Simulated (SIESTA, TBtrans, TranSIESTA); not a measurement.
# Transport through Al chain with one bond drawn out by 0.5 Å, part 3 of 4

How does Al chain with one bond drawn out by 0.5 Å carry current as the voltage rises? The current runs along the third cell vector; the first and last atoms are layers of the leads.

SIESTA 5.4.2, TranSIESTA 5.4.2 and TBtrans 5.4.2; LDA, numerical atomic orbitals (DZP), PseudoDojo norm-conserving files converted to PSML; Green functions with half-infinite leads (the session's first sound run).

So far, transmission at the Fermi level: step 4 (transmission at zero bias) 1.70; step 6 (bias 0.2 V) 1.70. Also open channels of the lead: step 4 2.00.

**7. The open system under bias, bias 0.4 V**

This step: LDA, numerical atomic orbitals (DZP), PseudoDojo norm-conserving files converted to PSML; open system by non-equilibrium Green functions (TranSIESTA 5.4.2).

The bias moves on to 0.4 V from the last converged density.

Input file DEV.fdf:

```
SystemLabel DEV
NumberOfAtoms 12
NumberOfSpecies 1
%block ChemicalSpeciesLabel
  1 13 Al
%endblock ChemicalSpeciesLabel
LatticeConstant 1.0 Ang
%block LatticeVectors
  9.000000 0.000000 0.000000
  0.000000 9.000000 0.000000
  0.000000 0.000000 29.300000
%endblock LatticeVectors
AtomicCoordinatesFormat Ang
%block AtomicCoordinatesAndAtomicSpecies
  4.500000 4.500000 1.200000 1
  4.500000 4.500000 3.600000 1
  4.500000 4.500000 6.000000 1
  4.500000 4.500000 8.400000 1
  4.500000 4.500000 10.800000 1
  4.500000 4.500000 13.200000 1
  4.500000 4.500000 16.100000 1
  4.500000 4.500000 18.500000 1
  4.500000 4.500000 20.900000 1
  4.500000 4.500000 23.300000 1
  4.500000 4.500000 25.700000 1
  4.500000 4.500000 28.100000 1
%endblock AtomicCoordinatesAndAtomicSpecies
XC.Functional LDA
XC.Authors PW92
PAO.BasisSize DZP
PAO.EnergyShift 0.01 Ry
PAO.SplitNorm 0.15
Mesh.Cutoff 250 Ry
ElectronicTemperature 300 K
Spin non-polarized
MaxSCFIterations 120
SCF.MustConverge true
SCF.DM.Tolerance 0.002
SCF.H.Tolerance 0.03 eV
TS.SCF.DM.Tolerance 0.0001
TS.SCF.H.Tolerance 3.675e-04 Ry
SCF.Mixer.Method Pulay
SCF.Mixer.Weight 0.1
SCF.Mixer.History 4
WriteMullikenPop 1
%block kgrid.MonkhorstPack
  1 0 0 0.0
  0 1 0 0.0
  0 0 6 0.0
%endblock kgrid.MonkhorstPack
%block TS.Elecs
  Left
  Right
%endblock TS.Elecs
%block TS.Elec.Left
  HS ELEC.TSHS
  DM-init bulk
  chemical-potential Left
  semi-inf-direction -A3
  electrode-position 1
  bulk true
  Eta 0.0001 eV
  Out-of-core true
  tbt.Out-of-core false
%endblock TS.Elec.Left
%block TS.Elec.Right
  HS ELEC.TSHS
  DM-init bulk
  chemical-potential Right
  semi-inf-direction +A3
  electrode-position end -1
  bulk true
  Eta 0.0001 eV
  Out-of-core true
  tbt.Out-of-core false
%endblock TS.Elec.Right
%block TS.ChemPots
  Left
  Right
%endblock TS.ChemPots
%block TS.ChemPot.Left
  mu V/2
  contour.eq
    begin
      C-Left
      T-Left
    end
%endblock TS.ChemPot.Left
%block TS.Contour.C-Left
  part circle
  from -30.0 eV + V/2 to -10 kT + V/2
  points 25
  method g-legendre
%endblock TS.Contour.C-Left
%block TS.Contour.T-Left
  part tail
  from prev to inf
  points 10
  method g-fermi
%endblock TS.Contour.T-Left
%block TS.ChemPot.Right
  mu -V/2
  contour.eq
    begin
      C-Right
      T-Right
    end
%endblock TS.ChemPot.Right
%block TS.Contour.C-Right
  part circle
  from -30.0 eV - V/2 to -10 kT - V/2
  points 25
  method g-legendre
%endblock TS.Contour.C-Right
%block TS.Contour.T-Right
  part tail
  from prev to inf
  points 10
  method g-fermi
%endblock TS.Contour.T-Right
TS.Elecs.Neglect.Principal true
TS.Contours.Eq.Pole 2.5 eV
%block TS.Contours.nEq
  neq
%endblock TS.Contours.nEq
%block TS.Contour.nEq.neq
  part line
  from -|V|/2 - 5 kT to |V|/2 + 5 kT
  delta 0.02 eV
  method mid-rule
%endblock TS.Contour.nEq.neq
SaveElectrostaticPotential true
DM.UseSaveDM true
SolutionMethod transiesta
TS.Voltage 0.4 eV
TS.SCF.dQ.Converge false
TS.Contours.nEq.Eta 0.005 eV
```

Command:

```console
OMP_NUM_THREADS=1 mpirun -n 2 siesta DEV.fdf > main.scf0.4.out
```

The program printed:

```text
[...]
initatomlists: Number of atoms, orbitals, and projectors:     12   156   216
siesta: k-grid: Number of k-points = 4
ts: Voltage                                         =    0.4000 Volts
Attempting to read DM, EDM from TSDE file... Succeeded...
InitMesh: MESH = 90 x 90 x 288 = 2332800
[...]
iscf     Eharris(eV)        E_KS(eV)     FreeEng(eV)     dDmax    Ef(eV) dHmax(eV)
[...]
ts-scf:   12     -998.812573     -998.823432     -998.823432  0.000808 -4.119589  0.007082
ts-q:    10.756    10.715     1.175    10.715     1.331 -0.242E-01
[...]
ts-q:    10.757    10.715     1.174    10.715     1.331 -0.234E-01
ts-scf:   15     -998.823249     -998.823487     -998.823487  0.000069 -4.119589  0.001502
[...]
SCF Convergence by DM+H criterion
max |DM_out - DM_in|         :     0.0000692997
max |H_out - H_in|      (eV) :     0.0015015017
     Q(TS) - Q(dev)          :    -0.0234243415
SCF cycle converged after 15 iterations
Total charge                  [Q]  :     35.97658
Excess charge                [dQ]  : -2.34243E-02
siesta:         Total =    -742.243235
siesta:         Fermi =      -4.119589
dhscf: Vacuum level (max, mean) =    0.110067   -0.163532 eV
Job completed
```

It took 16 s on 2 MPI ranks of Arm Neoverse V2, shared host; peak memory 0.69 GiB.

The potential energy less that at 0 V, bias 0.4 V oscillates, so the rows of the table below give means over windows of 4.88 Å about each position, cut where the curve ends. Its maxima inside the range that stand out by 2 % of the span (Å: eV): 8.4: 0.158, 12.9: 0.0819, 17.8: -0.113, 23.9: -0.155. Its minima: 6.3: 0.0985, 10.8: -0.145, 16.7: -0.146, 20.7: -0.196.

Electrostatic, mean over the points within 1.5 Å of the atoms' projections. The potential energy less that at 0 V, bias 0.4 V by z; means over each step:

```tsv
z (Å)	potential energy less that at 0 V, bias 0.4 V (eV)
2.44	0.159
7.32	0.113
12.20	-0.0235
17.08	-0.110
21.96	-0.174
26.84	-0.173
```

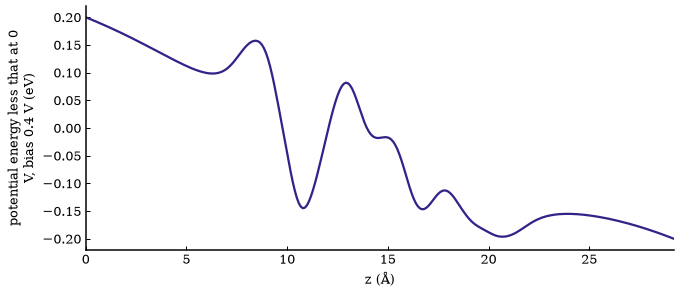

Potential energy less that at 0 V, bias 0.4 V, plotted against z.

The open region is not held to a fixed charge; it ends 0.023 electron under neutrality, which is small. Over a third of the bias falls in the electrode layers or within 2 Å of them; a longer scattering region was not tried.

**8. Transmission and current under bias, bias 0.4 V**

This step: LDA, numerical atomic orbitals (DZP), PseudoDojo norm-conserving files converted to PSML; open system by non-equilibrium Green functions (TBtrans 5.4.2).

Input file TBT.fdf:

```
TS.Voltage 0.4 eV
%block TBT.k
  1 0 0 0.0
  0 1 0 0.0
  0 0 1 0.0
%endblock TBT.k
%block TBT.Contour.line
  from -2.0125 eV to 2.0125 eV
  delta 0.025 eV
  method mid-rule
%endblock TBT.Contour.line
TBT.T.Bulk true
TBT.DOS.Gf true
TBT.T.Eig 3
TBT.Elecs.Eta 0.0001 eV
TBT.DOS.A true
TBT.Current.Orb true
%include DEV.fdf
```

Command:

```console
OMP_NUM_THREADS=1 mpirun -n 2 tbtrans TBT.fdf > main.tbt0.4.out
```

The program printed:

```text
[set-up: chosen lines alone; mixer, timer, moment and ruler lines and repeats of a warning are left out throughout]
                           *  WELCOME TO TBtrans  *
reinit: Reading from file TBT.fdf
reinit: System Label: DEV
tbt: Number of transport k-points = 1
tbt: Electronic temperature (reference)             =  300.0000 K
tbt: Voltage                                        =    0.4000 Volts
tbt:           >> Electrodes <<
tbt: >> Left
tbt:   Chemical shift                               =    0.200000 eV
tbt:   Electronic temperature                       =  300.000000 K
[...]
tbt:   Chemical shift                               =   -0.200000 eV
tbt:   Electronic temperature                       =  300.000000 K
tbt:   Electrode self-energy imaginary Eta          =  0.1000E-03 eV
ts:              >> TBtrans contour <<
 Left principal cell is perfect!
 Right principal cell is perfect!
Region (4): [A]-device
  [ 5 -- 8 ]
  [ 1 -- 4 ]
  [ 5 -- 7 ]
  [ 9 -- 12 ]
  [ 6 -- 8 ]
Region (2): [TRI] device region
tbt: [memory] sum of electrode and sparse: 625.641 kB
tbt: Estimated file size of DEV.TBT.nc: 1.677 MB
[...]
Currents (ensure entire Fermi function window):
Left -> Right, V [V] / I [A]: 0.400000     V / 0.204312E-04 A
Left -> Right, V [V] / P [W]: 0.400000     V / -.371524E-05 W
```

Run time: 1.7 s. Hardware: 2 MPI ranks; peak memory 0.19 GiB.

One spin; bias 0.4 V; set to 0 where a lead has no channel. Transmission against energy, zero at the mean Fermi level:

```tsv
energy (eV)	transmission
-2.000	0.956
-1.800	0.965
-1.600	0.924
-1.400	0
-1.200	0
-1.000	0
-0.800	0
-0.600	0
-0.400	0
-0.200	0
0.000	1.44
0.200	1.42
0.400	1.44
0.600	1.47
0.800	1.51
1.000	1.55
1.200	2.07
1.400	2.23
1.600	2.32
1.800	2.39
2.000	2.44
```

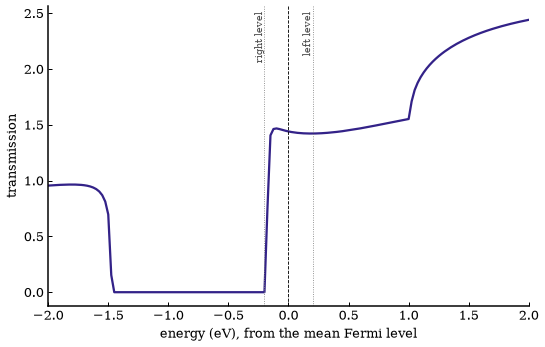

Transmission, plotted against energy.

The current is 40.9 μA for both spins, so I/V is 1.32 G0. TBtrans prints one spin, half of that.

**9. Self-consistent junction under bias, bias 0.6 V**

This step: LDA, numerical atomic orbitals (DZP), PseudoDojo norm-conserving files converted to PSML; open system by non-equilibrium Green functions (TranSIESTA 5.4.2).

The bias moves on to 0.6 V from the last converged density.

DEV.fdf, as its differences from that of step 7:

```diff
@@ -134,3 +134,3 @@
 SolutionMethod transiesta
-TS.Voltage 0.4 eV
+TS.Voltage 0.6 eV
 TS.SCF.dQ.Converge false
```

Command:

```console
OMP_NUM_THREADS=1 mpirun -n 2 siesta DEV.fdf > main.scf0.6.out
```

The program printed:

```text
[...]
initatomlists: Number of atoms, orbitals, and projectors:     12   156   216
siesta: k-grid: Number of k-points = 4
ts: Voltage                                         =    0.6000 Volts
Attempting to read DM, EDM from TSDE file... Succeeded...
InitMesh: MESH = 90 x 90 x 288 = 2332800
[...]
iscf     Eharris(eV)        E_KS(eV)     FreeEng(eV)     dDmax    Ef(eV) dHmax(eV)
[...]
ts-scf:   16     -998.943602     -998.941198     -998.941198  0.000347 -4.119589  0.003229
ts-q:    10.868    10.715     1.050    10.715     1.309 -0.580E-01
[...]
ts-q:    10.869    10.715     1.050    10.715     1.309 -0.577E-01
ts-scf:   19     -998.941215     -998.941961     -998.941961  0.000058 -4.119589  0.001249
[...]
SCF Convergence by DM+H criterion
max |DM_out - DM_in|         :     0.0000580954
max |H_out - H_in|      (eV) :     0.0012486273
     Q(TS) - Q(dev)          :    -0.0577463014
SCF cycle converged after 19 iterations
Total charge                  [Q]  :     35.94225
Excess charge                [dQ]  : -5.77463E-02
siesta:         Total =    -742.361710
siesta:         Fermi =      -4.119589
dhscf: Vacuum level (max, mean) =    0.210044   -0.235803 eV
Job completed
```

Wall time 20 s (2 MPI ranks); peak memory 0.69 GiB.

Electrostatic, mean over the points within 1.5 Å of the atoms' projections. Table of potential energy less that at 0 V, bias 0.6 V by z:

```tsv
z (Å)	potential energy less that at 0 V, bias 0.6 V (eV)
0.0	0.300
2.5	0.226
5.0	0.139
7.5	0.172
10.0	-0.246
12.5	-0.0945
15.0	-0.0994
17.5	-0.256
20.0	-0.298
22.5	-0.258
25.0	-0.239
27.5	-0.265
```

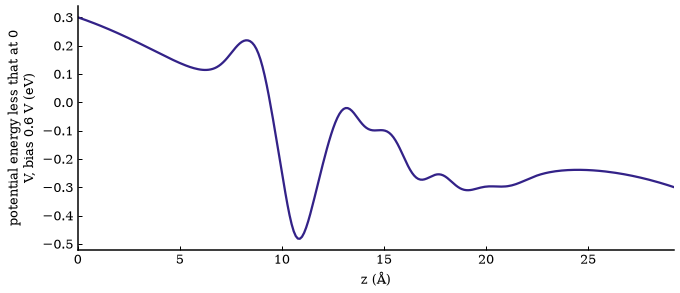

Potential energy less that at 0 V, bias 0.6 V, plotted against z.

The open region is not held to a fixed charge; it ends 0.058 electron under neutrality, which can shift levels. The potential overshoots the leads' levels inside the junction.

**10. Transmission and current under bias, bias 0.6 V**

This step: LDA, numerical atomic orbitals (DZP), PseudoDojo norm-conserving files converted to PSML; open system by non-equilibrium Green functions (TBtrans 5.4.2).

TBT.fdf, as its differences from that of step 8:

```diff
@@ -1,2 +1,2 @@
-TS.Voltage 0.4 eV
+TS.Voltage 0.6 eV
 %block TBT.k
```

Command:

```console
OMP_NUM_THREADS=1 mpirun -n 2 tbtrans TBT.fdf > main.tbt0.6.out
```

The program printed:

```text
[set-up: chosen lines alone; mixer, timer, moment and ruler lines and repeats of a warning are left out throughout]
                           *  WELCOME TO TBtrans  *
reinit: Reading from file TBT.fdf
reinit: System Label: DEV
tbt: Number of transport k-points = 1
tbt: Electronic temperature (reference)             =  300.0000 K
tbt: Voltage                                        =    0.6000 Volts
tbt:           >> Electrodes <<
tbt: >> Left
tbt:   Chemical shift                               =    0.300000 eV
tbt:   Electronic temperature                       =  300.000000 K
[...]
tbt:   Chemical shift                               =   -0.300000 eV
tbt:   Electronic temperature                       =  300.000000 K
tbt:   Electrode self-energy imaginary Eta          =  0.1000E-03 eV
ts:              >> TBtrans contour <<
 Left principal cell is perfect!
 Right principal cell is perfect!
Region (4): [A]-device
  [ 5 -- 8 ]
  [ 1 -- 4 ]
  [ 5 -- 7 ]
  [ 9 -- 12 ]
  [ 6 -- 8 ]
Region (2): [TRI] device region
tbt: [memory] sum of electrode and sparse: 625.641 kB
tbt: Estimated file size of DEV.TBT.nc: 1.677 MB
[...]
Currents (ensure entire Fermi function window):
Left -> Right, V [V] / I [A]: 0.600000     V / 0.133149E-04 A
Left -> Right, V [V] / P [W]: 0.600000     V / -.215970E-05 W
```

Run time: 1.7 s. Hardware: 2 MPI ranks; peak memory 0.19 GiB.

One spin; bias 0.6 V; set to 0 where a lead has no channel. Transmission against energy, zero at the mean Fermi level:

```tsv
energy (eV)	transmission
-2.0000	0.978
-1.7500	0.945
-1.5000	0
-1.2500	0
-1.0000	0
-0.7500	0
-0.5000	0
-0.2500	0
0.0000	0.764
0.2500	1.10
0.5000	1.30
0.7500	1.47
1.0000	1.60
1.2500	2.13
1.5000	2.35
1.7500	2.46
2.0000	2.51
```

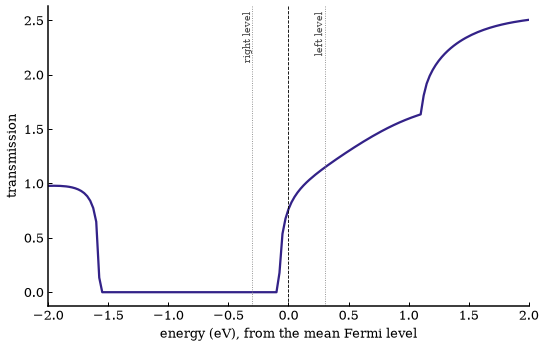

Transmission against energy.

The current is 26.6 μA for both spins, so I/V is 0.573 G0. TBtrans prints one spin, half of that. It rests on the potential of the step before, which overshoots the leads' levels, so it shares that doubt. By hand: Landauer's sum over the window from -0.3 to 0.3 eV: T at five even points is 0, 0, 0.764, 1.01, 1.15, Simpson's rule gives a mean of 0.559, and I ≈ 77.48 µS × 0.559 × 0.6 V = 26.0 μA, with sharp Fermi edges.

**11. Self-consistent junction under bias, bias 0.8 V**

This step: LDA, numerical atomic orbitals (DZP), PseudoDojo norm-conserving files converted to PSML; open system by non-equilibrium Green functions (TranSIESTA 5.4.2).

The bias moves on to 0.8 V from the last converged density.

DEV.fdf, as its differences from that of step 9:

```diff
@@ -134,3 +134,3 @@
 SolutionMethod transiesta
-TS.Voltage 0.6 eV
+TS.Voltage 0.8 eV
 TS.SCF.dQ.Converge false
```

Command:

```console
OMP_NUM_THREADS=1 mpirun -n 2 siesta DEV.fdf > main.scf0.8.out
```

The program printed:

```text
[...]
initatomlists: Number of atoms, orbitals, and projectors:     12   156   216
siesta: k-grid: Number of k-points = 4
ts: Voltage                                         =    0.8000 Volts
Attempting to read DM, EDM from TSDE file... Succeeded...
InitMesh: MESH = 90 x 90 x 288 = 2332800
[...]
iscf     Eharris(eV)        E_KS(eV)     FreeEng(eV)     dDmax    Ef(eV) dHmax(eV)
[...]
ts-scf:   12     -998.960976     -998.960722     -998.960722  0.000314 -4.119589  0.024628
ts-q:    10.920    10.715     0.986    10.715     1.302 -0.773E-01
[...]
ts-q:    10.919    10.715     0.987    10.715     1.302 -0.778E-01
ts-scf:   15     -998.954064     -998.955350     -998.955350  0.000087 -4.119589  0.003263
[...]
SCF Convergence by DM+H criterion
max |DM_out - DM_in|         :     0.0000872541
max |H_out - H_in|      (eV) :     0.0032634298
     Q(TS) - Q(dev)          :    -0.0778158150
SCF cycle converged after 15 iterations
Total charge                  [Q]  :     35.92218
Excess charge                [dQ]  : -7.78158E-02
siesta:         Total =    -742.375099
siesta:         Fermi =      -4.119589
dhscf: Vacuum level (max, mean) =    0.310028   -0.287099 eV
Job completed
```

The job ended after 17 s (2 MPI ranks; peak memory 0.76 GiB).

Electrostatic, mean over the points within 1.5 Å of the atoms' projections. Potential energy less that at 0 V, bias 0.8 V against z:

```tsv
z (Å)	potential energy less that at 0 V, bias 0.8 V (eV)
0	0.400
2	0.327
4	0.237
6	0.166
8	0.295
10	-0.354
12	-0.402
14	-0.170
16	-0.285
18	-0.369
20	-0.402
22	-0.369
24	-0.326
26	-0.332
28	-0.367
```

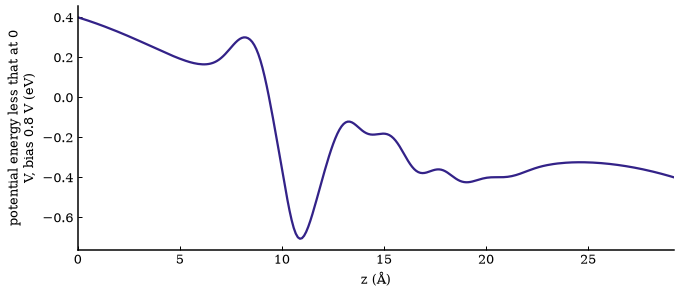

Potential energy less that at 0 V, bias 0.8 V, plotted against z.

The open region is not held to a fixed charge; it ends 0.078 electron under neutrality, which can shift levels. The potential overshoots the leads' levels inside the junction.

**12. Transmission and current under bias, bias 0.8 V**

This step: LDA, numerical atomic orbitals (DZP), PseudoDojo norm-conserving files converted to PSML; open system by non-equilibrium Green functions (TBtrans 5.4.2).

TBT.fdf, as its differences from that of step 10:

```diff
@@ -1,2 +1,2 @@
-TS.Voltage 0.6 eV
+TS.Voltage 0.8 eV
 %block TBT.k
```

Command:

```console
OMP_NUM_THREADS=1 mpirun -n 2 tbtrans TBT.fdf > main.tbt0.8.out
```

The program printed:

```text
[set-up: chosen lines alone; mixer, timer, moment and ruler lines and repeats of a warning are left out throughout]
                           *  WELCOME TO TBtrans  *
reinit: Reading from file TBT.fdf
reinit: System Label: DEV
tbt: Number of transport k-points = 1
tbt: Electronic temperature (reference)             =  300.0000 K
tbt: Voltage                                        =    0.8000 Volts
tbt:           >> Electrodes <<
tbt: >> Left
tbt:   Chemical shift                               =    0.400000 eV
tbt:   Electronic temperature                       =  300.000000 K
[...]
tbt:   Chemical shift                               =   -0.400000 eV
tbt:   Electronic temperature                       =  300.000000 K
tbt:   Electrode self-energy imaginary Eta          =  0.1000E-03 eV
ts:              >> TBtrans contour <<
 Left principal cell is perfect!
 Right principal cell is perfect!
Region (4): [A]-device
  [ 5 -- 8 ]
  [ 1 -- 4 ]
  [ 5 -- 7 ]
  [ 9 -- 12 ]
  [ 6 -- 8 ]
Region (2): [TRI] device region
tbt: [memory] sum of electrode and sparse: 625.641 kB
tbt: Estimated file size of DEV.TBT.nc: 1.677 MB
[...]
Currents (ensure entire Fermi function window):
Left -> Right, V [V] / I [A]: 0.800000     V / 0.120445E-04 A
Left -> Right, V [V] / P [W]: 0.800000     V / -.184893E-05 W
```

Run time: 1.7 s. Hardware: 2 MPI ranks; peak memory 0.19 GiB.

One spin; bias 0.8 V; set to 0 where a lead has no channel. The transmission by energy, zero at the mean Fermi level:

```tsv
energy (eV)	transmission
-2.000	0.980
-1.800	0.893
-1.600	0
-1.400	0
-1.200	0
-1.000	0
-0.800	0
-0.600	0
-0.400	0
-0.200	0
0.000	0
0.200	0.850
0.400	1.14
0.600	1.37
0.800	1.54
1.000	1.66
1.200	1.74
1.400	2.30
1.600	2.43
1.800	2.50
2.000	2.52
```

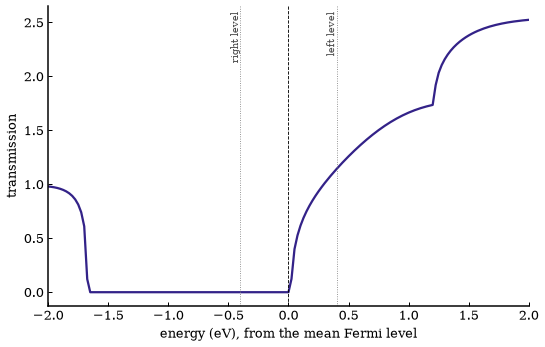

Transmission against energy.

The current is 24.1 μA for both spins, so I/V is 0.389 G0. TBtrans prints one spin, half of that. It rests on the potential of the step before, which overshoots the leads' levels, so it shares that doubt.

**13. Self-consistent junction under bias, bias 1 V**

This step: LDA, numerical atomic orbitals (DZP), PseudoDojo norm-conserving files converted to PSML; open system by non-equilibrium Green functions (TranSIESTA 5.4.2).

The bias moves on to 1 V from the last converged density.

DEV.fdf, as its differences from that of step 11:

```diff
@@ -134,3 +134,3 @@
 SolutionMethod transiesta
-TS.Voltage 0.8 eV
+TS.Voltage 1.0 eV
 TS.SCF.dQ.Converge false
```

Command:

```console
OMP_NUM_THREADS=1 mpirun -n 2 siesta DEV.fdf > main.scf1.out
```

The program printed:

```text
[...]
initatomlists: Number of atoms, orbitals, and projectors:     12   156   216
siesta: k-grid: Number of k-points = 4
ts: Voltage                                         =    1.0000 Volts
Attempting to read DM, EDM from TSDE file... Succeeded...
InitMesh: MESH = 90 x 90 x 288 = 2332800
[...]
iscf     Eharris(eV)        E_KS(eV)     FreeEng(eV)     dDmax    Ef(eV) dHmax(eV)
[...]
ts-scf:   14     -998.931317     -998.920421     -998.920421  0.000631 -4.119589  0.024975
ts-q:    10.949    10.715     0.946    10.715     1.298 -0.920E-01
[...]
ts-q:    10.949    10.715     0.946    10.715     1.298 -0.929E-01
ts-scf:   17     -998.909834     -998.909955     -998.909955  0.000055 -4.119589  0.000954
[...]
SCF Convergence by DM+H criterion
max |DM_out - DM_in|         :     0.0000554002
max |H_out - H_in|      (eV) :     0.0009540211
     Q(TS) - Q(dev)          :    -0.0928685035
SCF cycle converged after 17 iterations
Total charge                  [Q]  :     35.90713
Excess charge                [dQ]  : -9.28685E-02
siesta:         Total =    -742.329704
siesta:         Fermi =      -4.119589
dhscf: Vacuum level (max, mean) =    0.410014   -0.330645 eV
Job completed
```

Wall time 19 s (2 MPI ranks); peak memory 0.77 GiB.

Electrostatic, mean over the points within 1.5 Å of the atoms' projections. Table of potential energy less that at 0 V, bias 1 V by z:

```tsv
z (Å)	potential energy less that at 0 V, bias 1 V (eV)
0.0	0.501
2.5	0.389
5.0	0.259
7.5	0.338
10.0	-0.427
12.5	-0.368
15.0	-0.260
17.5	-0.456
20.0	-0.504
22.5	-0.444
25.0	-0.412
27.5	-0.448
```

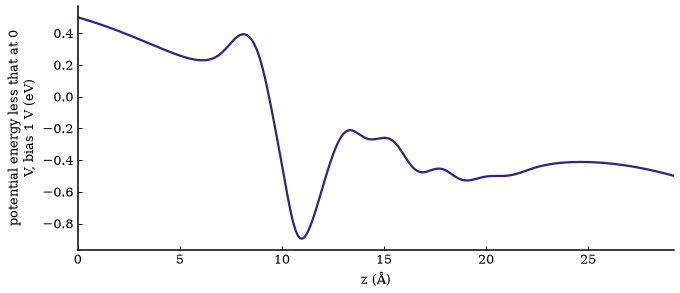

Potential energy less that at 0 V, bias 1 V, plotted against z.

The open region is not held to a fixed charge; it ends 0.093 electron under neutrality, which can shift levels. The potential overshoots the leads' levels inside the junction.

(Part 3 of 4 ends here.)

[Logs are printed without paths, hosts, clocks, repeated set-up lines and the standing remarks that a program may print on its own settings, such as how far it seeks lower states.]

[Hosts, paths, dates, database ids (printed as entryN), source tags and the programs' standing remarks are cut or masked in the printed files.]

[The hand estimate by Mott's formula is printed only where it lies within 25 % of the full integral.]
